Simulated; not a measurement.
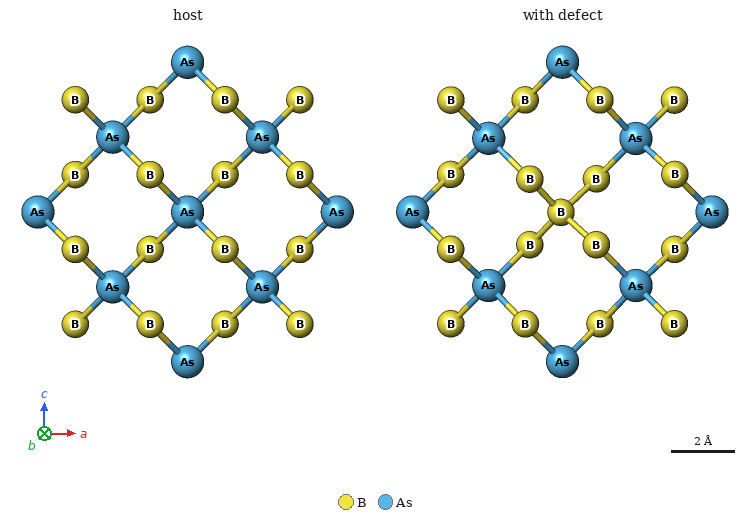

Left: perfect BAs. Right: the same region with one point defect, after relaxing the atoms in a supercell of 64 sites. Style: ball-and-stick. Shown: the atoms within 6.0 Å of one point, in a slice 4.2 Å thick across the line of sight, along the b axis.

All numbers below come from DFT, PBEsol, PAW, plane waves. Set-up: plane-wave cutoff 420 eV; k-point mesh 1 × 1 × 1; mesh shifted by (0.25, 0.25, 0.25); collinear spin. Fermi-Dirac smearing of 0.01 eV. A uniform background neutralises the charged cell. The axes drawn are those of the host's conventional cell.

**Which defect is it?**

An arsenic atom is replaced by boron.

The charge state of the cell is +1.

**How does the lattice respond?**

In the host the As atom has 4 B at 2.06 Å; the B atom ends with 4 B at 1.76 to 1.93 Å. Of the host's atoms, a boron atom moves furthest from its site, by 0.26 Å. The B atom itself moves 0.07 Å from where it was put. The cell's net moment is 0.94 μB.

Limits of the set-up: the cell is charged, on a uniform background, and energies carry no finite-size correction.

Run time: the PBEsol relaxation behind this (64 atoms in its input) took 7.1 s on one NVIDIA GB300 GPU, with 8 threads of Arm Neoverse V2. Launch command: `dft run in.yaml --threads 8 --pin off --max-ram 118750MiB --runs-dir r --events-out ev --progress --plain --backend cuda --devices 0,`. The machine was shared, so the time is rough. The program was a development build.
